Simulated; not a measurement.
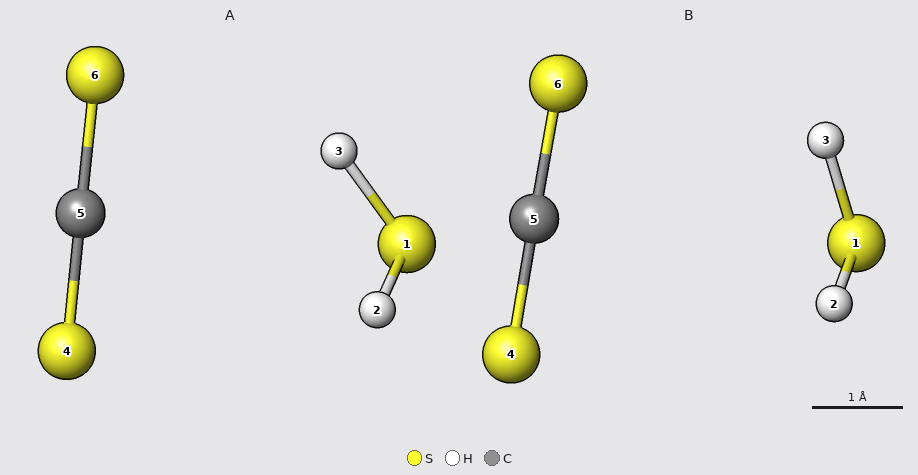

Two geometries of CH2S3 (coarse preliminary run), drawn at one scale. One is the start of a relaxation, the other its converged end. A ball-and-stick model, seen at a tilt.

The calculation used RKS PBE-D4/def2-SVP. Set-up: force threshold 0.03 eV/Å; at most 250 steps.

Q: Which of the two is the end point?

A: Structure A is the relaxed one. Over 6 geometry steps the energy falls by 6.22 kJ/mol. Largest force component: 1.2 eV/Å at the start, 0.01 eV/Å at the end. H3 moves most after the best rigid fit: 0.34 Å. By element the largest moves are H 0.34 Å, S 0.18 Å, C 0.09 Å. Among the contacts that change: S1–H2 1.326 → 1.361 Å, C5–S6 1.550 → 1.572 Å. Cost: 3 s on 4 threads of Intel Xeon Platinum 8488C, with other jobs on the host.

Limits of the set-up: the start holds two separate molecules, 3.1 Å apart at their closest, whose relative position is a soft coordinate.
